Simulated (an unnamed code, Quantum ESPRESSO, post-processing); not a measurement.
# Mg(0001), 4 layers against a metal electrode, part 3 of 5

Wanted: the capacitance of Mg(0001), 4 layers by the effective screening medium.

Quantum ESPRESSO 7.5; plane-wave DFT, PBE, GBRV ultrasoft pseudopotentials; geometry by the unnamed code with PAW datasets.

So far. Step 3 (Ground state: charge -0.0268 e): Gauss's law asks for a slope of 180.95 q/A = -0.543 eV/Å in the gap; the run gives -0.541. Step 4 (SCF with pw.x: charge -0.0134 e): The electrode's potential over the Fermi level goes from 1.649 to 2.696 eV, the far face's from 3.794 to 3.789 eV.

## (5) Self-consistent run

q2.in

```
&control
  prefix = 'q2'
  outdir = './out'
  pseudo_dir = './pseudo'
  calculation = 'scf'
  tprnfor = .true.
/
&system
  ibrav = 0
  nat = 4
  ntyp = 1
  ecutwfc = 40
  ecutrho = 200
  occupations = 'smearing'
  smearing = 'mv'
  degauss = 0.02
  assume_isolated = 'esm'
  esm_bc = 'bc3'
  tot_charge = 0.0
/
&electrons
  conv_thr = 1e-08
  mixing_beta = 0.4
  electron_maxstep = 120
  mixing_mode = 'local-TF'
  startingpot = 'file'
/
ATOMIC_SPECIES
  Mg  24.3050  mg_pbe_v1.4.uspp.F.UPF
CELL_PARAMETERS angstrom
  3.20999999997226 0.00000000000000 0.00000000000000
  1.60499999998613 2.77994154612402 0.00000000000000
  0.00000000000000 0.00000000000000 22.81956000000000
ATOMIC_POSITIONS crystal
  Mg  0.666666666667 0.666666666667 -0.106588784706
  Mg  0.000000000000 0.000000000000 0.007634276594
  Mg  0.666666666667 0.666666666667 0.122238692626
  Mg  0.000000000000 0.000000000000 0.238054947945
K_POINTS automatic
  12 12 1 0 0 0
```

Launch:

```bash
$ cp -r out/q1.save out/q2.save
$ OMP_NUM_THREADS=1 mpirun -n 8 pw.x -nk 8 -in q2.in > q2.out
```

The log of the run:

```text
[banner, memory and clock lines left out]
Program PWSCF v.7.5 starts
[...]
Message from routine setup:
[...]
number of electrons       =        40.00
     number of Kohn-Sham states=           24
     kinetic-energy cutoff     =      40.0000  Ry
     charge density cutoff     =     200.0000  Ry
[...]
number of k points=    19  Marzari-Vanderbilt smearing, width (Ry)=  0.0200
[...]
Dense  grid:    65781 G-vectors     FFT dimensions: (  27,  27, 200)
[...]
The initial density is read from file :
[...]
negative rho (up, down):  2.831E-05 0.000E+00
     Starting wfcs are   20 randomized atomic wfcs +    4 random wfcs
[...]
negative rho (up, down):  4.046E-05 0.000E+00
[...]
estimated scf accuracy    <       0.36926827 Ry
[...]
negative rho (up, down):  1.251E-04 0.000E+00
[...]
estimated scf accuracy    <       0.12212420 Ry
[...]
negative rho (up, down):  3.849E-07 0.000E+00
[...]
estimated scf accuracy    <       0.00527313 Ry
[...]
negative rho (up, down):  1.893E-08 0.000E+00
[...]
estimated scf accuracy    <       0.00039283 Ry
[...]
estimated scf accuracy    <       0.00028326 Ry
[...]
estimated scf accuracy    <       0.00023992 Ry
[...]
estimated scf accuracy    <       0.00026107 Ry
[...]
negative rho (up, down):  8.882E-08 0.000E+00
[...]
estimated scf accuracy    <       0.00002102 Ry
[...]
negative rho (up, down):  1.212E-07 0.000E+00
[...]
estimated scf accuracy    <       0.00007183 Ry
[...]
negative rho (up, down):  1.125E-07 0.000E+00
[...]
estimated scf accuracy    <       0.00007750 Ry
[...]
negative rho (up, down):  1.369E-06 0.000E+00
[...]
estimated scf accuracy    <       0.00005307 Ry
[...]
negative rho (up, down):  8.015E-07 0.000E+00
[...]
estimated scf accuracy    <       0.00004996 Ry
[...]
negative rho (up, down):  2.679E-05 0.000E+00
[...]
estimated scf accuracy    <       0.00000621 Ry
[...]
negative rho (up, down):  1.830E-05 0.000E+00
[...]
estimated scf accuracy    <       0.00000363 Ry
[...]
negative rho (up, down):  1.698E-05 0.000E+00
[...]
estimated scf accuracy    <       0.00000196 Ry
[...]
negative rho (up, down):  1.830E-05 0.000E+00
[...]
estimated scf accuracy    <       0.00000048 Ry
[...]
negative rho (up, down):  2.788E-05 0.000E+00
[...]
estimated scf accuracy    <       0.00000069 Ry
[...]
negative rho (up, down):  3.459E-05 0.000E+00
[...]
estimated scf accuracy    <       0.00000020 Ry
[...]
negative rho (up, down):  3.247E-05 0.000E+00
[...]
estimated scf accuracy    <       0.00000013 Ry
[...]
negative rho (up, down):  3.151E-05 0.000E+00
[...]
estimated scf accuracy    <       0.00000001 Ry
[...]
negative rho (up, down):  3.199E-05 0.000E+00
[...]
the Fermi energy is    -3.7778 ev
!    total energy              =    -501.24903694 Ry
     estimated scf accuracy    <          3.9E-09 Ry
     smearing contrib. (-TS)   =      -0.00102048 Ry
     internal energy E=F+TS    =    -501.24801647 Ry
[...]
one-electron contribution =  -20011.75500251 Ry
     hartree contribution      =    9983.21074072 Ry
     xc contribution           =     -67.39422104 Ry
     ewald contribution        =    9594.69046637 Ry
     convergence has been achieved in  21 iterations
[...]
Total force =     0.002439     Total SCF correction =     0.000298
[...]
```

Numbers from this step:

| Item | Value |
| --- | --- |
| Fermi energy | -3.778 eV |
| vacuum line at the lower end of the cell, over the Fermi level | 3.784 eV |
| slope of the potential above | 4.59e-4 eV/Å |
| vacuum line at the upper end of the cell, over the Fermi level | 3.778 eV |

The run needed 21 iterations to bring the estimated error under 1e-08 Ry.

The electrode's potential over the Fermi level goes from 2.696 to 3.778 eV, the far face's from 3.789 to 3.784 eV.

## (6) Self-consistent run: charge 0.0134 e

q3.in is the input of step 5 with these lines changed:

```diff
@@ -1,3 +1,3 @@
 &control
-  prefix = 'q2'
+  prefix = 'q3'
   outdir = './out'
@@ -18,3 +18,3 @@
   esm_bc = 'bc3'
-  tot_charge = 0.0
+  tot_charge = 0.0134
 /
```

Launch:

```bash
$ cp -r out/q2.save out/q3.save
$ OMP_NUM_THREADS=1 mpirun -n 8 pw.x -nk 8 -in q3.in > q3.out
```

The log of the run:

```text
[banner, memory and clock lines left out]
Program PWSCF v.7.5 starts
[...]
Message from routine setup:
[...]
number of electrons       =        39.99
     number of Kohn-Sham states=           24
     kinetic-energy cutoff     =      40.0000  Ry
     charge density cutoff     =     200.0000  Ry
[...]
number of k points=    19  Marzari-Vanderbilt smearing, width (Ry)=  0.0200
[...]
Dense  grid:    65781 G-vectors     FFT dimensions: (  27,  27, 200)
[...]
The initial density is read from file :
[...]
negative rho (up, down):  3.198E-05 0.000E+00
     Starting wfcs are   20 randomized atomic wfcs +    4 random wfcs
[...]
negative rho (up, down):  4.548E-05 0.000E+00
[...]
estimated scf accuracy    <       0.36553945 Ry
[...]
negative rho (up, down):  1.238E-04 0.000E+00
[...]
estimated scf accuracy    <       0.12104508 Ry
[...]
negative rho (up, down):  9.413E-08 0.000E+00
[...]
estimated scf accuracy    <       0.00533083 Ry
[...]
estimated scf accuracy    <       0.00053100 Ry
[...]
estimated scf accuracy    <       0.00022433 Ry
[...]
estimated scf accuracy    <       0.00021337 Ry
[...]
estimated scf accuracy    <       0.00022453 Ry
[...]
negative rho (up, down):  6.374E-07 0.000E+00
[...]
estimated scf accuracy    <       0.00002490 Ry
[...]
negative rho (up, down):  8.508E-07 0.000E+00
[...]
estimated scf accuracy    <       0.00006978 Ry
[...]
estimated scf accuracy    <       0.00007174 Ry
[...]
negative rho (up, down):  3.451E-06 0.000E+00
[...]
estimated scf accuracy    <       0.00003767 Ry
[...]
negative rho (up, down):  4.020E-07 0.000E+00
[...]
estimated scf accuracy    <       0.00001560 Ry
[...]
negative rho (up, down):  4.350E-05 0.000E+00
[...]
estimated scf accuracy    <       0.00001815 Ry
[...]
negative rho (up, down):  1.310E-05 0.000E+00
[...]
estimated scf accuracy    <       0.00000468 Ry
[...]
negative rho (up, down):  1.389E-05 0.000E+00
[...]
estimated scf accuracy    <       0.00000038 Ry
[...]
negative rho (up, down):  1.274E-05 0.000E+00
[...]
estimated scf accuracy    <       0.00000043 Ry
[...]
negative rho (up, down):  3.056E-05 0.000E+00
[...]
estimated scf accuracy    <       0.00000035 Ry
[...]
negative rho (up, down):  2.770E-05 0.000E+00
[...]
estimated scf accuracy    <       0.00000060 Ry
[...]
negative rho (up, down):  3.173E-05 0.000E+00
[...]
estimated scf accuracy    <       0.00000017 Ry
[...]
negative rho (up, down):  3.356E-05 0.000E+00
[...]
estimated scf accuracy    <       0.00000005 Ry
[...]
negative rho (up, down):  3.408E-05 0.000E+00
[...]
estimated scf accuracy    <       0.00000002 Ry
[...]
negative rho (up, down):  3.337E-05 0.000E+00
[...]
estimated scf accuracy    <       0.00000002 Ry
[...]
negative rho (up, down):  3.370E-05 0.000E+00
[...]
estimated scf accuracy    <       0.00000002 Ry
[...]
negative rho (up, down):  3.342E-05 0.000E+00
[...]
estimated scf accuracy    <       0.00000002 Ry
[...]
negative rho (up, down):  3.522E-05 0.000E+00
[...]
the Fermi energy is    -4.8877 ev
!    total energy              =    -501.24467629 Ry
     estimated scf accuracy    <          9.0E-09 Ry
     smearing contrib. (-TS)   =      -0.00105412 Ry
     internal energy E=F+TS    =    -501.24362217 Ry
[...]
one-electron contribution =  -20008.49687489 Ry
     hartree contribution      =    9979.95255245 Ry
     xc contribution           =     -67.38976610 Ry
     ewald contribution        =    9594.69046637 Ry
     convergence has been achieved in  25 iterations
[...]
Total force =     0.002476     Total SCF correction =     0.000423
[...]
```

This step gave:

```
Fermi energy                                                   : -4.888 eV
vacuum line at the lower end of the cell, over the Fermi level : 3.788 eV
slope of the potential above                                   : 0.2716 eV/Å
vacuum line at the upper end of the cell, over the Fermi level : 4.887 eV
```

The electrode's potential over the Fermi level goes from 3.778 to 4.887 eV, the far face's from 3.784 to 3.788 eV.

## (7) Self-consistent run: charge 0.0268 e

q4.in is the input of step 6 with these lines changed:

```diff
@@ -1,3 +1,3 @@
 &control
-  prefix = 'q3'
+  prefix = 'q4'
   outdir = './out'
@@ -18,3 +18,3 @@
   esm_bc = 'bc3'
-  tot_charge = 0.0134
+  tot_charge = 0.0268
 /
```

Launch:

```bash
$ cp -r out/q3.save out/q4.save
$ OMP_NUM_THREADS=1 mpirun -n 8 pw.x -nk 8 -in q4.in > q4.out
```

The log of the run:

```text
[banner, memory and clock lines left out]
Program PWSCF v.7.5 starts
[...]
Message from routine setup:
[...]
number of electrons       =        39.97
     number of Kohn-Sham states=           24
     kinetic-energy cutoff     =      40.0000  Ry
     charge density cutoff     =     200.0000  Ry
[...]
number of k points=    19  Marzari-Vanderbilt smearing, width (Ry)=  0.0200
[...]
Dense  grid:    65781 G-vectors     FFT dimensions: (  27,  27, 200)
[...]
The initial density is read from file :
[...]
negative rho (up, down):  3.521E-05 0.000E+00
     Starting wfcs are   20 randomized atomic wfcs +    4 random wfcs
[...]
negative rho (up, down):  3.593E-05 0.000E+00
[...]
estimated scf accuracy    <       0.35630765 Ry
[...]
negative rho (up, down):  1.070E-04 0.000E+00
[...]
estimated scf accuracy    <       0.11786229 Ry
[...]
negative rho (up, down):  2.498E-07 0.000E+00
[...]
estimated scf accuracy    <       0.00497059 Ry
[...]
negative rho (up, down):  1.986E-08 0.000E+00
[...]
estimated scf accuracy    <       0.00042000 Ry
[...]
estimated scf accuracy    <       0.00021110 Ry
[...]
estimated scf accuracy    <       0.00016288 Ry
[...]
negative rho (up, down):  8.916E-08 0.000E+00
[...]
estimated scf accuracy    <       0.00014794 Ry
[...]
negative rho (up, down):  2.057E-06 0.000E+00
[...]
estimated scf accuracy    <       0.00033942 Ry
[...]
negative rho (up, down):  1.603E-08 0.000E+00
[...]
estimated scf accuracy    <       0.00005681 Ry
[...]
negative rho (up, down):  3.686E-06 0.000E+00
[...]
estimated scf accuracy    <       0.00002525 Ry
[...]
negative rho (up, down):  1.217E-06 0.000E+00
[...]
estimated scf accuracy    <       0.00002117 Ry
[...]
negative rho (up, down):  1.373E-05 0.000E+00
[...]
estimated scf accuracy    <       0.00000445 Ry
[...]
negative rho (up, down):  1.775E-05 0.000E+00
[...]
estimated scf accuracy    <       0.00000124 Ry
[...]
negative rho (up, down):  2.977E-05 0.000E+00
[...]
estimated scf accuracy    <       0.00000092 Ry
[...]
negative rho (up, down):  3.970E-05 0.000E+00
[...]
estimated scf accuracy    <       0.00000004 Ry
[...]
negative rho (up, down):  3.836E-05 0.000E+00
[...]
estimated scf accuracy    <       0.00000008 Ry
[...]
negative rho (up, down):  3.739E-05 0.000E+00
[...]
estimated scf accuracy    <       0.00000007 Ry
[...]
negative rho (up, down):  3.759E-05 0.000E+00
[...]
estimated scf accuracy    <       0.00000001 Ry
[...]
negative rho (up, down):  3.802E-05 0.000E+00
[...]
the Fermi energy is    -6.0210 ev
!    total energy              =    -501.23925577 Ry
     estimated scf accuracy    <          2.5E-09 Ry
     smearing contrib. (-TS)   =      -0.00107909 Ry
     internal energy E=F+TS    =    -501.23817668 Ry
[...]
one-electron contribution =  -20005.14925586 Ry
     hartree contribution      =    9976.60573995 Ry
     xc contribution           =     -67.38512714 Ry
     ewald contribution        =    9594.69046637 Ry
     convergence has been achieved in  19 iterations
[...]
Total force =     0.002584     Total SCF correction =     0.000252
[...]
```

Numbers from this step:

```
Fermi energy                                                   : -6.021 eV
vacuum line at the lower end of the cell, over the Fermi level : 3.779 eV
slope of the potential above                                   : 0.5429 eV/Å
vacuum line at the upper end of the cell, over the Fermi level : 6.020 eV
```

The electrode's potential over the Fermi level goes from 4.887 to 6.020 eV, the far face's from 3.788 to 3.779 eV.

## (8) Ground state: charge 0.0535 e

q5.in is the input of step 7 with these lines changed:

```diff
@@ -1,3 +1,3 @@
 &control
-  prefix = 'q4'
+  prefix = 'q5'
   outdir = './out'
@@ -18,3 +18,3 @@
   esm_bc = 'bc3'
-  tot_charge = 0.0268
+  tot_charge = 0.0535
 /
```

Launch:

```bash
$ cp -r out/q4.save out/q5.save
$ OMP_NUM_THREADS=1 mpirun -n 8 pw.x -nk 8 -in q5.in > q5.out
```

The log of the run:

```text
[banner, memory and clock lines left out]
Program PWSCF v.7.5 starts
[...]
Message from routine setup:
[...]
number of electrons       =        39.95
     number of Kohn-Sham states=           24
     kinetic-energy cutoff     =      40.0000  Ry
     charge density cutoff     =     200.0000  Ry
[...]
number of k points=    19  Marzari-Vanderbilt smearing, width (Ry)=  0.0200
[...]
Dense  grid:    65781 G-vectors     FFT dimensions: (  27,  27, 200)
[...]
The initial density is read from file :
[...]
negative rho (up, down):  3.800E-05 0.000E+00
     Starting wfcs are   20 randomized atomic wfcs +    4 random wfcs
[...]
negative rho (up, down):  2.618E-04 0.000E+00
[...]
estimated scf accuracy    <       1.29933196 Ry
[...]
negative rho (up, down):  8.930E-04 0.000E+00
[...]
estimated scf accuracy    <       0.46141053 Ry
[...]
negative rho (up, down):  2.730E-05 0.000E+00
[...]
estimated scf accuracy    <       0.01820961 Ry
[...]
negative rho (up, down):  2.497E-07 0.000E+00
[...]
estimated scf accuracy    <       0.00619045 Ry
[...]
estimated scf accuracy    <       0.00164738 Ry
[...]
estimated scf accuracy    <       0.00139807 Ry
[...]
negative rho (up, down):  2.231E-05 0.000E+00
[...]
estimated scf accuracy    <       0.00029487 Ry
[...]
estimated scf accuracy    <       0.00100671 Ry
[...]
negative rho (up, down):  2.941E-06 0.000E+00
[...]
estimated scf accuracy    <       0.00048415 Ry
[...]
estimated scf accuracy    <       0.00008338 Ry
[...]
estimated scf accuracy    <       0.00004130 Ry
[...]
negative rho (up, down):  6.647E-07 0.000E+00
[...]
estimated scf accuracy    <       0.00004343 Ry
[...]
negative rho (up, down):  4.027E-05 0.000E+00
[...]
estimated scf accuracy    <       0.00000773 Ry
[...]
negative rho (up, down):  1.265E-05 0.000E+00
[...]
estimated scf accuracy    <       0.00000166 Ry
[...]
negative rho (up, down):  1.582E-05 0.000E+00
[...]
estimated scf accuracy    <       0.00000024 Ry
[...]
negative rho (up, down):  3.916E-05 0.000E+00
[...]
estimated scf accuracy    <       0.00000012 Ry
[...]
negative rho (up, down):  4.389E-05 0.000E+00
[...]
estimated scf accuracy    <       0.00000003 Ry
[...]
negative rho (up, down):  4.251E-05 0.000E+00
[...]
the Fermi energy is    -8.3341 ev
!    total energy              =    -501.22514007 Ry
     estimated scf accuracy    <          3.9E-09 Ry
     smearing contrib. (-TS)   =      -0.00110375 Ry
     internal energy E=F+TS    =    -501.22403632 Ry
[...]
one-electron contribution =  -19998.34468465 Ry
     hartree contribution      =    9969.80570110 Ry
     xc contribution           =     -67.37551914 Ry
     ewald contribution        =    9594.69046637 Ry
     convergence has been achieved in  18 iterations
[...]
Total force =     0.002843     Total SCF correction =     0.000255
[...]
```

Read from the output:

```
Fermi energy                                                   : -8.334 eV
vacuum line at the lower end of the cell, over the Fermi level : 3.778 eV
slope of the potential above                                   : 1.083 eV/Å
vacuum line at the upper end of the cell, over the Fermi level : 8.332 eV
```

The electrode's potential over the Fermi level goes from 6.020 to 8.332 eV, the far face's from 3.779 to 3.778 eV.

Gauss's law asks for a slope of 180.95 q/A = 1.085 eV/Å in the gap; the run gives 1.083.

Each curve counts from the Fermi level of its own run.

The potential energy (potential at -0.0268 e) oscillates, so the rows of the table below give means over windows of 2.63 Å about each position, cut where the curve ends. Its maxima inside the range that stand out by 2 % of the span (Å: eV): -1.1: 0.984, 1.5: 1.04, 4.1: 1.10, 7.9: 3.31. Its minima: -2.4: -10.9, 0.2: -10.7, 2.7: -10.8, 5.5: -10.9.

The runs together. Table of potential energy by z; means over each step:

```
 z (Å)  potential at -0.0268 e (eV)  potential at -0.0134 e (eV)  potential at 0 e (eV)  potential at 0.0134 e (eV)  potential at 0.0268 e (eV)  potential at 0.0535 e (eV)
-10.10                         3.79                         3.79                   3.78                        3.79                        3.78                        3.78
 -7.47                         3.79                         3.79                   3.78                        3.79                        3.78                        3.78
 -4.84                         3.25                         3.24                   3.24                        3.24                        3.23                        3.23
 -2.21                        -3.75                        -3.76                  -3.76                       -3.76                       -3.76                       -3.76
  0.42                        -3.67                        -3.68                  -3.68                       -3.67                       -3.68                       -3.68
  3.05                        -3.66                        -3.66                  -3.67                       -3.67                       -3.67                       -3.67
  5.68                        -3.56                        -3.56                  -3.56                       -3.57                       -3.57                       -3.56
  8.31                         3.05                         3.31                   3.58                        3.88                        4.19                        4.87
 10.94                         2.16                         2.95                   3.78                        4.63                        5.51                        7.31
```

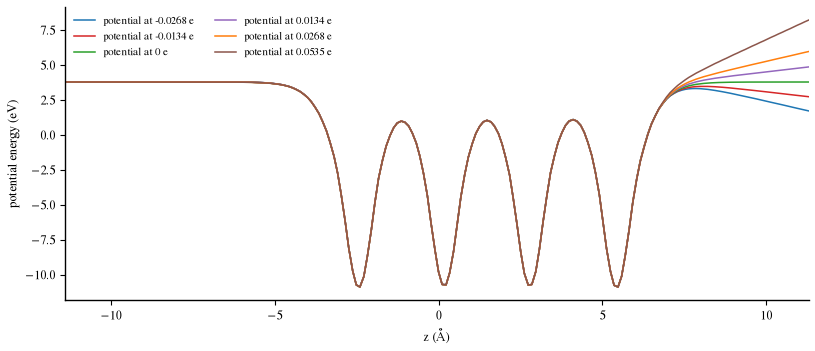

Potential energy, plotted against z.

## (9) Potential against charge, and the capacitance

Read from the output:

```
mean capacitance (straight-line fit) : 2.154 μF/cm²
effective gap ε₀/C                   : 4.110 Å
```

Electrode's potential less the Fermi level against charge of the slab:

| charge of the slab (1e13 e/cm²) | electrode's potential less the Fermi level (eV) |
| --- | --- |
| -3.00 | 1.65 |
| -1.50 | 2.70 |
| 0.00 | 3.78 |
| 1.50 | 4.89 |
| 3.00 | 6.02 |
| 6.00 | 8.33 |

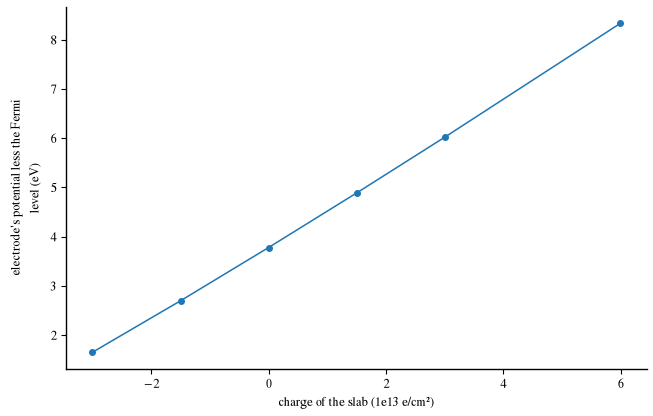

Electrode's potential less the Fermi level against charge of the slab.

Differential capacitance against charge of the slab:

| charge of the slab (1e13 e/cm²) | differential capacitance (μF/cm²) |
| --- | --- |
| -2.25 | 2.30 |
| -0.75 | 2.22 |
| 0.75 | 2.17 |
| 2.25 | 2.12 |
| 4.50 | 2.07 |

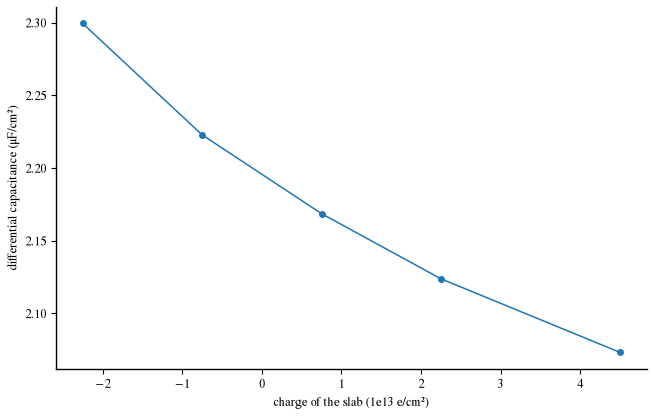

Differential capacitance against charge of the slab.

(Part 3 of 5 ends here.)

[Logs are printed without paths, hosts, clocks, repeated set-up lines and the standing remarks that a program may print on its own settings, such as how far it seeks lower states.]

[Hosts, paths, dates, database ids (printed as entryN), source tags and the programs' standing remarks are cut or masked in the printed files.]

[Maps of the electrostatic potential energy from the unnamed code leave out the sawtooth potential of an applied field or a dipole correction, so their vacuum need not be flat; planar profiles and work functions include it.]
